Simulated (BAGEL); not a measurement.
# C4H5N (cyclopropanecarbonitrile) at PBE0/def2-SVP (density fitting with cc-pvqz-jkfit)

Aim: the energy change on altering one bond length of C4H5N (cyclopropanecarbonitrile) at PBE0/def2-SVP (density fitting with cc-pvqz-jkfit), from 2 runs. 

The calculation is run with BAGEL 1.2.2.

3 further runs of the same task are left out: 2 that didn't finish, 1 set aside as unsound or not needed. Runs told in other sessions of the task aren't counted.

### 1 Starting point

C4H5N: 10 atoms, total charge 0, spin state singlet. SMILES: `N#CC1CC1`. The coordinates come from a PBE0-D4/def2-TZVP relaxation.

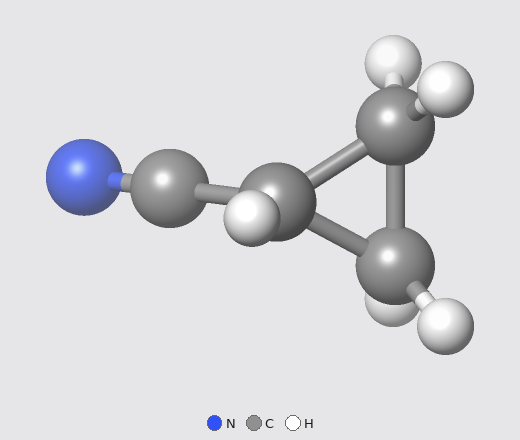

Viewed from a chosen angle; nitrogen blue, carbon grey, hydrogen white.

### 2 A single-point energy at PBE0/def2-SVP (density fitting with cc-pvqz-jkfit)

dft.json

```json
{ "bagel": [

{
  "title": "molecule",
  "basis": "svp",
  "df_basis": "cc-pvqz-jkfit",
  "angstrom": true,
  "geometry": [
    { "atom": "N", "xyz": [      -0.808350,      -1.603690,       2.143310 ] },
    { "atom": "C", "xyz": [      -0.227020,      -1.026550,       1.334650 ] },
    { "atom": "C", "xyz": [       0.485970,      -0.305090,       0.325590 ] },
    { "atom": "C", "xyz": [      -0.149070,      -0.123390,      -1.030700 ] },
    { "atom": "C", "xyz": [      -0.031320,       1.042010,      -0.114380 ] },
    { "atom": "H", "xyz": [       1.560200,      -0.440310,       0.359570 ] },
    { "atom": "H", "xyz": [       0.512860,      -0.183360,      -1.884550 ] },
    { "atom": "H", "xyz": [      -1.127440,      -0.561410,      -1.176010 ] },
    { "atom": "H", "xyz": [      -0.928870,       1.403660,       0.369150 ] },
    { "atom": "H", "xyz": [       0.713040,       1.798120,      -0.326610 ] }
  ]
},

{ "title": "ks", "xc_func": "pbe0" },

{ "title": "print", "file": "orbitals.molden", "orbitals": true }

]}
```

Launch:

```
$ BAGEL_NUM_THREADS=1 BAGEL dft.json > dft.out
```

The program printed:

```text
* using 1 threads per process

  ===============================================================
  ===============================================================

  *** Geometry ***

  { "atom" : "N", "xyz" : [     -1.527560,     -3.030535,      4.050269 ] },
  { "atom" : "C", "xyz" : [     -0.429006,     -1.939898,      2.522123 ] },
  { "atom" : "C", "xyz" : [      0.918350,     -0.576537,      0.615276 ] },
  { "atom" : "C", "xyz" : [     -0.281701,     -0.233173,     -1.947741 ] },
  { "atom" : "C", "xyz" : [     -0.059186,      1.969114,     -0.216147 ] },
  { "atom" : "H", "xyz" : [      2.948351,     -0.832065,      0.679489 ] },
  { "atom" : "H", "xyz" : [      0.969165,     -0.346500,     -3.561283 ] },
  { "atom" : "H", "xyz" : [     -2.130553,     -1.060911,     -2.222337 ] },
  { "atom" : "H", "xyz" : [     -1.755310,      2.652533,      0.697592 ] },
  { "atom" : "H", "xyz" : [      1.347450,      3.397954,     -0.617203 ] },

  Number of auxiliary basis functions:      785

  Since a DF basis is specified, we compute 2- and 3-index integrals:
    o Being stored without compression. Storage requirement is 0.057 GB

  Number of basis functions:       95
  Number of electrons      :       36

    * METHOD: MOLECULE                             0.72

  *** Kohn-Sham DFT ***

    * Removing 20316 points whose weight is below 1.00e-10
    * Grid points: 128744

  === Nuclear Repulsion ===
   148.5472769250

       - DIIS with orbital gradients will be used.

  === KS iteration (pbe0 / svp) ===
      0       -174.58840543          0.14219732           0.47
      1       -180.39517452          0.12819655           0.46
      2       -166.59454365          0.19883470           0.46
      3       -205.13106141          0.08656926           0.46
      4       -205.03793813          0.08953692           0.46
      5       -208.62328490          0.04579443           0.47
      6       -209.20633948          0.03191558           0.46
      7       -209.45487859          0.02256376           0.48
      8       -209.72709756          0.00316074           0.47
      9       -209.73167221          0.00134400           0.48
     10       -209.73251023          0.00013020           0.47
     11       -209.73251990          0.00006161           0.48
     12       -209.73252198          0.00000553           0.47
     13       -209.73252199          0.00000117           0.47
     14       -209.73252199          0.00000073           0.47
     15       -209.73252199          0.00000058           0.47
     16       -209.73252199          0.00000007           0.46
     17       -209.73252199          0.00000002           0.46
     18       -209.73252199          0.00000001           0.46
     19       -209.73252199          0.00000000           0.45
    * SCF iteration converged.

    * Permanent dipole moment:
           (   -0.650441,    -0.879187,     1.201667) a.u.

    * METHOD: KS                                  10.15

    * METHOD: PRINT                                0.02

  ===============================================================
```

It took 11 s on 1 thread of Arm Neoverse V1, shared host; peak memory 0.56 GiB.

### 3 The distorted shape, same level

dft.json

```json
{ "bagel": [

{
  "title": "molecule",
  "basis": "svp",
  "df_basis": "cc-pvqz-jkfit",
  "angstrom": true,
  "geometry": [
    { "atom": "N", "xyz": [   -1.701587,   -2.511027,    2.397987 ] },
    { "atom": "C", "xyz": [   -1.120257,   -1.933887,    1.589327 ] },
    { "atom": "C", "xyz": [   -0.407267,   -1.212427,    0.580267 ] },
    { "atom": "C", "xyz": [   -1.042307,   -1.030727,   -0.776023 ] },
    { "atom": "C", "xyz": [   -0.924557,    0.134673,    0.140297 ] },
    { "atom": "H", "xyz": [    0.666963,   -1.347647,    0.614247 ] },
    { "atom": "H", "xyz": [   -0.380377,   -1.090697,   -1.629873 ] },
    { "atom": "H", "xyz": [   -2.020677,   -1.468747,   -0.921333 ] },
    { "atom": "H", "xyz": [   -1.822107,    0.496323,    0.623827 ] },
    { "atom": "H", "xyz": [    0.713040,    1.798120,   -0.326610 ] }
  ]
},
{
  "title": "ks",
  "xc_func": "pbe0"
},
{
  "title": "print",
  "file": "orbitals.molden",
  "orbitals": true
}

]}
```

Launch:

```
$ BAGEL_NUM_THREADS=1 BAGEL dft.json > dft.out
```

The program printed:

```text
* using 1 threads per process

  ===============================================================
  ===============================================================

  *** Geometry ***

  { "atom" : "N", "xyz" : [     -3.215533,     -4.745153,      4.531539 ] },
  { "atom" : "C", "xyz" : [     -2.116979,     -3.654517,      3.003393 ] },
  { "atom" : "C", "xyz" : [     -0.769623,     -2.291155,      1.096546 ] },
  { "atom" : "C", "xyz" : [     -1.969675,     -1.947792,     -1.466471 ] },
  { "atom" : "C", "xyz" : [     -1.747160,      0.254495,      0.265123 ] },
  { "atom" : "H", "xyz" : [      1.260377,     -2.546684,      1.160759 ] },
  { "atom" : "H", "xyz" : [     -0.718808,     -2.061119,     -3.080014 ] },
  { "atom" : "H", "xyz" : [     -3.818526,     -2.775530,     -1.741067 ] },
  { "atom" : "H", "xyz" : [     -3.443283,      0.937915,      1.178862 ] },
  { "atom" : "H", "xyz" : [      1.347450,      3.397954,     -0.617203 ] },

  Number of auxiliary basis functions:      785

  Since a DF basis is specified, we compute 2- and 3-index integrals:
    o Being stored without compression. Storage requirement is 0.057 GB

  Number of basis functions:       95
  Number of electrons      :       36

    * METHOD: MOLECULE                             0.71

  *** Kohn-Sham DFT ***

    * Removing 19148 points whose weight is below 1.00e-10
    * Grid points: 129912

  === Nuclear Repulsion ===
   145.3057812847

       - DIIS with orbital gradients will be used.

  === KS iteration (pbe0 / svp) ===
      0       -174.34992138          0.14122274           0.48
      1       -178.19337774          0.12455261           0.46
      2       -169.58863091          0.19650738           0.47
      3       -200.18718388          0.09325960           0.47
      4       -194.83634155          0.12641240           0.47
      5       -208.38829116          0.04103584           0.47
      6       -209.23047573          0.02255955           0.47
      7       -209.22293202          0.02038570           0.46
      8       -209.45105847          0.00964383           0.47
      9       -209.53956400          0.00333987           0.47
     10       -209.54553218          0.00101165           0.46
     11       -209.54597066          0.00085591           0.46
     12       -209.54635628          0.00015657           0.46
     13       -209.54636988          0.00004779           0.46
     14       -209.54637136          0.00001002           0.46
     15       -209.54637143          0.00000757           0.46
     16       -209.54637145          0.00000162           0.47
     17       -209.54637145          0.00000172           0.47
     18       -209.54637146          0.00000074           0.46
     19       -209.54637146          0.00000029           0.46
     20       -209.54637146          0.00000009           0.47
     21       -209.54637146          0.00000004           0.46
     22       -209.54637146          0.00000002           0.47
     23       -209.54637146          0.00000001           0.47
    * SCF iteration converged.

    * Permanent dipole moment:
           (   -0.356465,    -0.334819,     1.105838) a.u.

    * METHOD: KS                                  11.99

    * METHOD: PRINT                                0.02

  ===============================================================
```

Run time: 13 s. Hardware: 1 thread of Arm Neoverse V1, shared host; peak memory 0.57 GiB.

### 4 Outcome

Level: PBE0/def2-SVP (density fitting with cc-pvqz-jkfit).

| quantity | value |
| --- | --- |
| first shape: total energy | -209.73252 Eh |
| first shape: dipole moment | 4.13 D |
| first shape: HOMO energy | -8.50 eV |
| first shape: LUMO energy | 0.78 eV |
| first shape: HOMO–LUMO gap | 9.28 eV |
| distorted shape: total energy | -209.54637 Eh |
| distorted shape: dipole moment | 3.07 D |
| distorted shape: HOMO energy | -7.67 eV |
| distorted shape: LUMO energy | -3.69 eV |
| distorted shape: HOMO–LUMO gap | 3.98 eV |
| energy change with the C5–H10 bond stretched from 1.082 to 2.381 Å | 5.065 eV |

**Reading.** One bond (distorted shape) is far stretched, which a spin-restricted single reference describes badly; a broken-symmetry solution may lie lower. With the C5–H10 bond stretched from 1.082 to 2.381 Å the energy rises by 5.07 eV (489 kJ/mol). The first shape isn't relaxed at this level, so the change isn't measured from a minimum. A restricted reference can't describe the breaking bond well at this length.
